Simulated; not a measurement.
Molecular dynamics of AlH₃ (part 1 of 3)

The run: molecular dynamics of AlH₃. Method and program: RKS PBE-D4/def2-SVP.

It belongs to a series of runs on one base structure; here: dynamics from the highest image of the converged band.

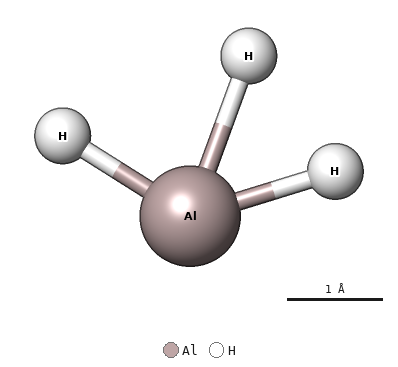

*The input geometry (ball-and-stick view, seen on its broad side). Sticks mark near contacts.*

Bond lengths as drawn: Al–H 1.59 to 1.80 Å.

## The input
```yaml
crystal:
  periodic: [false, false, false]
  atoms:
    - { symbol: Al, position_ang: [0.399408, 0.000746, -0.55461] }
    - { symbol: H, position_ang: [0.544255, -0.000887, 1.243191] }
    - { symbol: H, position_ang: [1.749467, 0.000463, 0.301776] }
    - { symbol: H, position_ang: [-1.12393, -0.000321, -0.084257] }
basis:
  gaussian: { orbitals: def2-SVP }
hamiltonian:
  xc: pbe
  dispersion: d4
md:
  timestep: 0.5
  n_steps: 200
  ensemble: nve
  temperature: 100.0
  initial_velocities: maxwell_boltzmann
  seed: 8796
```

Run on 1 thread of Arm Neoverse V1, 24 GiB of memory available, shared host.

Launched with:
```bash
dft run input.yaml --threads 1 --pin off --max-ram 2048MiB --backend cpu --events-out ev --progress --plain --runs-dir out
```

## What the program printed
```
Engine: dft, aarch64-unknown-linux-gnu
Functional definition: PBE
  parameter kappa = 0.804
  parameter beta = 0.06672455060314922
  exchange = pbe_x(kappa = kappa, mu = beta*pi^2/3)
  correlation = pbe_c(beta = beta)
367 factors; their error is unknown
mean field evaluation 1: about -6633.1011 eV, gradient 2.1e1 eV
mean field evaluation 2: about -6627.2752 eV, gradient 3.3e1 eV
mean field evaluation 4: about -6636.0589 eV, gradient 3.2e0 eV
mean field evaluation 8: about -6636.1053 eV, gradient 8.7e-2 eV
mean field -6636.10533260 eV, -243.8723728593 hartree, gradient 9.2e-6 eV, S^2 0.000000; 0 other end points of the search recorded, 0 dependent functions left out
the calculation of the forces begins
reference -6636.10536385 eV, -243.8723740077 hartree; 8, 8 occupied and 25, 25 virtual orbitals, 367 factors
md step     0: t =     0.00 fs  T =   100.0 K  F+E_penalty+E_count = -6636.13590834 eV  E_kin = 0.025852 eV  conserved = -6636.11005634 eV  (23 SCF iters)
these checks for a lower state are left out or cut short: starts, cluster_reference, orbital_swaps, neighbouring_geometries, increment
367 factors; their error is unknown
mean field evaluation 16: about -6636.1238 eV, gradient 2.4e-1 eV
mean field -6636.10497001 eV, -243.8723595342 hartree, gradient 1.8e-5 eV, S^2 0.000000; 0 other end points of the search recorded, 0 dependent functions left out
the calculation of the forces begins
reference -6636.10500127 eV, -243.8723606830 hartree; 8, 8 occupied and 25, 25 virtual orbitals, 367 factors
md step     1: t =     0.50 fs  T =    98.4 K  F+E_penalty+E_count = -6636.13548160 eV  E_kin = 0.025427 eV  conserved = -6636.11005438 eV  (27 SCF iters)
[... from here on the SCF iterations and repeated set-up lines of each step are left out, up to the last step ...]
md step     2: t =     1.00 fs  T =    94.3 K  F+E_penalty+E_count = -6636.13442415 eV  E_kin = 0.024376 eV  conserved = -6636.11004797 eV  (27 SCF iters)
md step     3: t =     1.50 fs  T =    88.2 K  F+E_penalty+E_count = -6636.13284052 eV  E_kin = 0.022803 eV  conserved = -6636.11003782 eV  (26 SCF iters)
md step     4: t =     2.00 fs  T =    80.7 K  F+E_penalty+E_count = -6636.13089411 eV  E_kin = 0.020869 eV  conserved = -6636.11002516 eV  (26 SCF iters)
md step     5: t =     2.50 fs  T =    72.6 K  F+E_penalty+E_count = -6636.12878766 eV  E_kin = 0.018776 eV  conserved = -6636.11001158 eV  (20 SCF iters)
md step     6: t =     3.00 fs  T =    64.8 K  F+E_penalty+E_count = -6636.12673806 eV  E_kin = 0.016739 eV  conserved = -6636.10999882 eV  (20 SCF iters)
md step     7: t =     3.50 fs  T =    57.9 K  F+E_penalty+E_count = -6636.12494881 eV  E_kin = 0.014960 eV  conserved = -6636.10998858 eV  (21 SCF iters)
md step     8: t =     4.00 fs  T =    52.6 K  F+E_penalty+E_count = -6636.12358372 eV  E_kin = 0.013602 eV  conserved = -6636.10998208 eV  (21 SCF iters)
md step     9: t =     4.50 fs  T =    49.4 K  F+E_penalty+E_count = -6636.12274629 eV  E_kin = 0.012766 eV  conserved = -6636.10998018 eV  (21 SCF iters)
md step    10: t =     5.00 fs  T =    48.3 K  F+E_penalty+E_count = -6636.12246718 eV  E_kin = 0.012484 eV  conserved = -6636.10998298 eV  (21 SCF iters)
md step    11: t =     5.50 fs  T =    49.2 K  F+E_penalty+E_count = -6636.12270218 eV  E_kin = 0.012712 eV  conserved = -6636.10998997 eV  (22 SCF iters)
md step    12: t =     6.00 fs  T =    51.6 K  F+E_penalty+E_count = -6636.12334060 eV  E_kin = 0.013341 eV  conserved = -6636.11000003 eV  (22 SCF iters)
md step    13: t =     6.50 fs  T =    55.0 K  F+E_penalty+E_count = -6636.12422277 eV  E_kin = 0.014211 eV  conserved = -6636.11001168 eV  (21 SCF iters)
md step    14: t =     7.00 fs  T =    58.6 K  F+E_penalty+E_count = -6636.12516358 eV  E_kin = 0.015140 eV  conserved = -6636.11002325 eV  (20 SCF iters)
md step    15: t =     7.50 fs  T =    61.7 K  F+E_penalty+E_count = -6636.12597869 eV  E_kin = 0.015946 eV  conserved = -6636.11003317 eV  (21 SCF iters)
md step    16: t =     8.00 fs  T =    63.7 K  F+E_penalty+E_count = -6636.12650945 eV  E_kin = 0.016469 eV  conserved = -6636.11004016 eV  (21 SCF iters)
md step    17: t =     8.50 fs  T =    64.2 K  F+E_penalty+E_count = -6636.12664361 eV  E_kin = 0.016600 eV  conserved = -6636.11004334 eV  (21 SCF iters)
md step    18: t =     9.00 fs  T =    63.0 K  F+E_penalty+E_count = -6636.12632912 eV  E_kin = 0.016287 eV  conserved = -6636.11004236 eV  (26 SCF iters)
md step    19: t =     9.50 fs  T =    60.1 K  F+E_penalty+E_count = -6636.12558005 eV  E_kin = 0.015543 eV  conserved = -6636.11003738 eV  (22 SCF iters)
md step    20: t =    10.00 fs  T =    55.9 K  F+E_penalty+E_count = -6636.12447407 eV  E_kin = 0.014445 eV  conserved = -6636.11002903 eV  (24 SCF iters)
md step    21: t =    10.50 fs  T =    50.8 K  F+E_penalty+E_count = -6636.12314237 eV  E_kin = 0.013124 eV  conserved = -6636.11001834 eV  (21 SCF iters)
md step    22: t =    11.00 fs  T =    45.4 K  F+E_penalty+E_count = -6636.12175349 eV  E_kin = 0.011747 eV  conserved = -6636.11000658 eV  (21 SCF iters)
md step    23: t =    11.50 fs  T =    40.6 K  F+E_penalty+E_count = -6636.12049308 eV  E_kin = 0.010498 eV  conserved = -6636.10999512 eV  (20 SCF iters)
md step    24: t =    12.00 fs  T =    37.0 K  F+E_penalty+E_count = -6636.11954220 eV  E_kin = 0.009557 eV  conserved = -6636.10998522 eV  (21 SCF iters)
md step    25: t =    12.50 fs  T =    35.1 K  F+E_penalty+E_count = -6636.11905702 eV  E_kin = 0.009079 eV  conserved = -6636.10997793 eV  (21 SCF iters)
md step    26: t =    13.00 fs  T =    35.5 K  F+E_penalty+E_count = -6636.11915251 eV  E_kin = 0.009179 eV  conserved = -6636.10997387 eV  (21 SCF iters)
md step    27: t =    13.50 fs  T =    38.4 K  F+E_penalty+E_count = -6636.11989246 eV  E_kin = 0.009919 eV  conserved = -6636.10997318 eV  (21 SCF iters)
md step    28: t =    14.00 fs  T =    43.8 K  F+E_penalty+E_count = -6636.12128737 eV  E_kin = 0.011312 eV  conserved = -6636.10997544 eV  (22 SCF iters)
md step    29: t =    14.50 fs  T =    51.5 K  F+E_penalty+E_count = -6636.12330088 eV  E_kin = 0.013321 eV  conserved = -6636.10997977 eV  (21 SCF iters)
md step    30: t =    15.00 fs  T =    61.4 K  F+E_penalty+E_count = -6636.12586425 eV  E_kin = 0.015879 eV  conserved = -6636.10998480 eV  (20 SCF iters)
md step    31: t =    15.50 fs  T =    73.1 K  F+E_penalty+E_count = -6636.12889764 eV  E_kin = 0.018909 eV  conserved = -6636.10998893 eV  (27 SCF iters)
md step    32: t =    16.00 fs  T =    86.4 K  F+E_penalty+E_count = -6636.13233593 eV  E_kin = 0.022346 eV  conserved = -6636.10999038 eV  (27 SCF iters)
md step    33: t =    16.50 fs  T =   101.2 K  F+E_penalty+E_count = -6636.13615681 eV  E_kin = 0.026169 eV  conserved = -6636.10998742 eV  (28 SCF iters)
md step    34: t =    17.00 fs  T =   117.7 K  F+E_penalty+E_count = -6636.14040838 eV  E_kin = 0.030430 eV  conserved = -6636.10997846 eV  (27 SCF iters)
md step    35: t =    17.50 fs  T =   136.4 K  F+E_penalty+E_count = -6636.14523420 eV  E_kin = 0.035272 eV  conserved = -6636.10996219 eV  (27 SCF iters)
md step    36: t =    18.00 fs  T =   158.4 K  F+E_penalty+E_count = -6636.15089402 eV  E_kin = 0.040956 eV  conserved = -6636.10993765 eV  (27 SCF iters)
md step    37: t =    18.50 fs  T =   185.2 K  F+E_penalty+E_count = -6636.15777930 eV  E_kin = 0.047875 eV  conserved = -6636.10990415 eV  (27 SCF iters)
md step    38: t =    19.00 fs  T =   218.8 K  F+E_penalty+E_count = -6636.16642387 eV  E_kin = 0.056563 eV  conserved = -6636.10986132 eV  (27 SCF iters)
md step    39: t =    19.50 fs  T =   261.9 K  F+E_penalty+E_count = -6636.17751057 eV  E_kin = 0.067702 eV  conserved = -6636.10980888 eV  (27 SCF iters)
md step    40: t =    20.00 fs  T =   317.7 K  F+E_penalty+E_count = -6636.19187623 eV  E_kin = 0.082130 eV  conserved = -6636.10974660 eV  (24 SCF iters)
md step    41: t =    20.50 fs  T =   390.1 K  F+E_penalty+E_count = -6636.21051698 eV  E_kin = 0.100843 eV  conserved = -6636.10967425 eV  (26 SCF iters)
md step    42: t =    21.00 fs  T =   483.5 K  F+E_penalty+E_count = -6636.23459457 eV  E_kin = 0.125003 eV  conserved = -6636.10959191 eV  (26 SCF iters)
md step    43: t =    21.50 fs  T =   603.2 K  F+E_penalty+E_count = -6636.26544006 eV  E_kin = 0.155939 eV  conserved = -6636.10950121 eV  (26 SCF iters, 3 dispersion substeps)
md step    44: t =    22.00 fs  T =   754.8 K  F+E_penalty+E_count = -6636.30453931 eV  E_kin = 0.195132 eV  conserved = -6636.10940757 eV  (25 SCF iters, 3 dispersion substeps)
md step    45: t =    22.50 fs  T =   944.4 K  F+E_penalty+E_count = -6636.35346144 eV  E_kin = 0.244135 eV  conserved = -6636.10932661 eV  (25 SCF iters, 3 dispersion substeps)
md step    46: t =    23.00 fs  T =  1177.2 K  F+E_penalty+E_count = -6636.41363663 eV  E_kin = 0.304340 eV  conserved = -6636.10929630 eV  (25 SCF iters, 3 dispersion substeps)
md step    47: t =    23.50 fs  T =  1455.9 K  F+E_penalty+E_count = -6636.48578132 eV  E_kin = 0.376383 eV  conserved = -6636.10939862 eV  (24 SCF iters, 3 dispersion substeps)
md step    48: t =    24.00 fs  T =  1774.9 K  F+E_penalty+E_count = -6636.56863424 eV  E_kin = 0.458850 eV  conserved = -6636.10978433 eV  (24 SCF iters, 3 dispersion substeps)
md step    49: t =    24.50 fs  T =  2113.9 K  F+E_penalty+E_count = -6636.65714563 eV  E_kin = 0.546492 eV  conserved = -6636.11065382 eV  (22 SCF iters, 3 dispersion substeps)
md step    50: t =    25.00 fs  T =  2432.3 K  F+E_penalty+E_count = -6636.74106582 eV  E_kin = 0.628809 eV  conserved = -6636.11225645 eV  (22 SCF iters, 3 dispersion substeps)
md step    51: t =    25.50 fs  T =  2653.9 K  F+E_penalty+E_count = -6636.80054379 eV  E_kin = 0.686084 eV  conserved = -6636.11446003 eV  (22 SCF iters, 3 dispersion substeps)
md step    52: t =    26.00 fs  T =  2684.2 K  F+E_penalty+E_count = -6636.80982126 eV  E_kin = 0.693916 eV  conserved = -6636.11590522 eV  (24 SCF iters, 3 dispersion substeps)
md step    53: t =    26.50 fs  T =  2499.2 K  F+E_penalty+E_count = -6636.75995395 eV  E_kin = 0.646084 eV  conserved = -6636.11386994 eV  (24 SCF iters, 3 dispersion substeps)
md step    54: t =    27.00 fs  T =  2267.8 K  F+E_penalty+E_count = -6636.69419686 eV  E_kin = 0.586284 eV  conserved = -6636.10791281 eV  (24 SCF iters, 3 dispersion substeps)
md step    55: t =    27.50 fs  T =  2316.5 K  F+E_penalty+E_count = -6636.70365795 eV  E_kin = 0.598865 eV  conserved = -6636.10479336 eV  (24 SCF iters, 3 dispersion substeps)
md step    56: t =    28.00 fs  T =  2793.1 K  F+E_penalty+E_count = -6636.83165463 eV  E_kin = 0.722065 eV  conserved = -6636.10958923 eV  (25 SCF iters, 3 dispersion substeps)
md step    57: t =    28.50 fs  T =  3456.7 K  F+E_penalty+E_count = -6637.00947498 eV  E_kin = 0.893636 eV  conserved = -6636.11583868 eV  (24 SCF iters, 3 dispersion substeps)
md step    58: t =    29.00 fs  T =  3956.1 K  F+E_penalty+E_count = -6637.14031523 eV  E_kin = 1.022743 eV  conserved = -6636.11757226 eV  (24 SCF iters, 3 dispersion substeps)
md step    59: t =    29.50 fs  T =  4144.2 K  F+E_penalty+E_count = -6637.18721720 eV  E_kin = 1.071363 eV  conserved = -6636.11585425 eV  (24 SCF iters, 3 dispersion substeps)
md step    60: t =    30.00 fs  T =  4087.9 K  F+E_penalty+E_count = -6637.17032825 eV  E_kin = 1.056808 eV  conserved = -6636.11352004 eV  (23 SCF iters, 3 dispersion substeps)
md step    61: t =    30.50 fs  T =  3895.8 K  F+E_penalty+E_count = -6637.11886125 eV  E_kin = 1.007145 eV  conserved = -6636.11171599 eV  (25 SCF iters, 3 dispersion substeps)
md step    62: t =    31.00 fs  T =  3635.4 K  F+E_penalty+E_count = -6637.04998950 eV  E_kin = 0.939816 eV  conserved = -6636.11017331 eV  (25 SCF iters, 3 dispersion substeps)
md step    63: t =    31.50 fs  T =  3406.1 K  F+E_penalty+E_count = -6636.98981677 eV  E_kin = 0.880552 eV  conserved = -6636.10926436 eV  (25 SCF iters, 3 dispersion substeps)
md step    64: t =    32.00 fs  T =  3274.2 K  F+E_penalty+E_count = -6636.95520522 eV  E_kin = 0.846458 eV  conserved = -6636.10874674 eV  (25 SCF iters, 3 dispersion substeps)
md step    65: t =    32.50 fs  T =  3273.5 K  F+E_penalty+E_count = -6636.95478484 eV  E_kin = 0.846263 eV  conserved = -6636.10852207 eV  (24 SCF iters, 3 dispersion substeps)
md step    66: t =    33.00 fs  T =  3417.2 K  F+E_penalty+E_count = -6636.99208385 eV  E_kin = 0.883426 eV  conserved = -6636.10865785 eV  (24 SCF iters, 3 dispersion substeps)
md step    67: t =    33.50 fs  T =  3695.1 K  F+E_penalty+E_count = -6637.06467197 eV  E_kin = 0.955263 eV  conserved = -6636.10940937 eV  (24 SCF iters, 3 dispersion substeps)
md step    68: t =    34.00 fs  T =  4055.6 K  F+E_penalty+E_count = -6637.15973540 eV  E_kin = 1.048441 eV  conserved = -6636.11129443 eV  (24 SCF iters, 3 dispersion substeps)
md step    69: t =    34.50 fs  T =  4355.0 K  F+E_penalty+E_count = -6637.24016520 eV  E_kin = 1.125860 eV  conserved = -6636.11430539 eV  (24 SCF iters, 3 dispersion substeps)
md step    70: t =    35.00 fs  T =  4481.4 K  F+E_penalty+E_count = -6637.27672406 eV  E_kin = 1.158541 eV  conserved = -6636.11818287 eV  (24 SCF iters, 3 dispersion substeps)
md step    71: t =    35.50 fs  T =  4266.8 K  F+E_penalty+E_count = -6637.22329922 eV  E_kin = 1.103064 eV  conserved = -6636.12023527 eV  (24 SCF iters, 3 dispersion substeps)
md step    72: t =    36.00 fs  T =  3667.5 K  F+E_penalty+E_count = -6637.06279319 eV  E_kin = 0.948133 eV  conserved = -6636.11465993 eV  (22 SCF iters, 3 dispersion substeps)
md step    73: t =    36.50 fs  T =  3065.5 K  F+E_penalty+E_count = -6636.89602687 eV  E_kin = 0.792490 eV  conserved = -6636.10353692 eV  (22 SCF iters, 3 dispersion substeps)
md step    74: t =    37.00 fs  T =  3019.1 K  F+E_penalty+E_count = -6636.88379736 eV  E_kin = 0.780502 eV  conserved = -6636.10329560 eV  (22 SCF iters, 3 dispersion substeps)
md step    75: t =    37.50 fs  T =  3538.1 K  F+E_penalty+E_count = -6637.02914915 eV  E_kin = 0.914677 eV  conserved = -6636.11447183 eV  (22 SCF iters, 3 dispersion substeps)
md step    76: t =    38.00 fs  T =  4064.0 K  F+E_penalty+E_count = -6637.17110770 eV  E_kin = 1.050628 eV  conserved = -6636.12047965 eV  (22 SCF iters, 3 dispersion substeps)
md step    77: t =    38.50 fs  T =  4196.4 K  F+E_penalty+E_count = -6637.20345376 eV  E_kin = 1.084842 eV  conserved = -6636.11861150 eV  (22 SCF iters, 3 dispersion substeps)
md step    78: t =    39.00 fs  T =  3967.3 K  F+E_penalty+E_count = -6637.14022158 eV  E_kin = 1.025616 eV  conserved = -6636.11460528 eV  (23 SCF iters, 3 dispersion substeps)
md step    79: t =    39.50 fs  T =  3561.3 K  F+E_penalty+E_count = -6637.03202790 eV  E_kin = 0.920661 eV  conserved = -6636.11136699 eV  (23 SCF iters, 3 dispersion substeps)
md step    80: t =    40.00 fs  T =  3103.9 K  F+E_penalty+E_count = -6636.91155348 eV  E_kin = 0.802415 eV  conserved = -6636.10913818 eV  (23 SCF iters, 3 dispersion substeps)
md step    81: t =    40.50 fs  T =  2760.2 K  F+E_penalty+E_count = -6636.82160875 eV  E_kin = 0.713560 eV  conserved = -6636.10804835 eV  (23 SCF iters, 3 dispersion substeps)
md step    82: t =    41.00 fs  T =  2604.1 K  F+E_penalty+E_count = -6636.78085117 eV  E_kin = 0.673215 eV  conserved = -6636.10763630 eV  (22 SCF iters, 3 dispersion substeps)
md step    83: t =    41.50 fs  T =  2662.6 K  F+E_penalty+E_count = -6636.79609147 eV  E_kin = 0.688330 eV  conserved = -6636.10776180 eV  (23 SCF iters, 3 dispersion substeps)
md step    84: t =    42.00 fs  T =  2926.3 K  F+E_penalty+E_count = -6636.86508566 eV  E_kin = 0.756514 eV  conserved = -6636.10857176 eV  (23 SCF iters, 3 dispersion substeps)
md step    85: t =    42.50 fs  T =  3339.9 K  F+E_penalty+E_count = -6636.97395884 eV  E_kin = 0.863430 eV  conserved = -6636.11052866 eV  (23 SCF iters, 3 dispersion substeps)
md step    86: t =    43.00 fs  T =  3756.2 K  F+E_penalty+E_count = -6637.08497201 eV  E_kin = 0.971063 eV  conserved = -6636.11390947 eV  (23 SCF iters, 3 dispersion substeps)
md step    87: t =    43.50 fs  T =  4024.3 K  F+E_penalty+E_count = -6637.15846663 eV  E_kin = 1.040360 eV  conserved = -6636.11810629 eV  (23 SCF iters, 3 dispersion substeps)
md step    88: t =    44.00 fs  T =  3952.5 K  F+E_penalty+E_count = -6637.14285145 eV  E_kin = 1.021813 eV  conserved = -6636.12103862 eV  (23 SCF iters, 3 dispersion substeps)
md step    89: t =    44.50 fs  T =  3443.6 K  F+E_penalty+E_count = -6637.00633852 eV  E_kin = 0.890250 eV  conserved = -6636.11608807 eV  (23 SCF iters, 3 dispersion substeps)
md step    90: t =    45.00 fs  T =  2852.6 K  F+E_penalty+E_count = -6636.84122297 eV  E_kin = 0.737449 eV  conserved = -6636.10377409 eV  (23 SCF iters, 3 dispersion substeps)
md step    91: t =    45.50 fs  T =  2794.2 K  F+E_penalty+E_count = -6636.82444808 eV  E_kin = 0.722348 eV  conserved = -6636.10210013 eV  (23 SCF iters, 3 dispersion substeps)
md step    92: t =    46.00 fs  T =  3342.6 K  F+E_penalty+E_count = -6636.97830165 eV  E_kin = 0.864138 eV  conserved = -6636.11416347 eV  (22 SCF iters, 3 dispersion substeps)
```

The PBE-D4/def2-SVP dynamics run behind this (4 atoms in its input) needed 79 s of wall time on one thread of Arm Neoverse V1. The machine was shared with other jobs. The program was a development build.
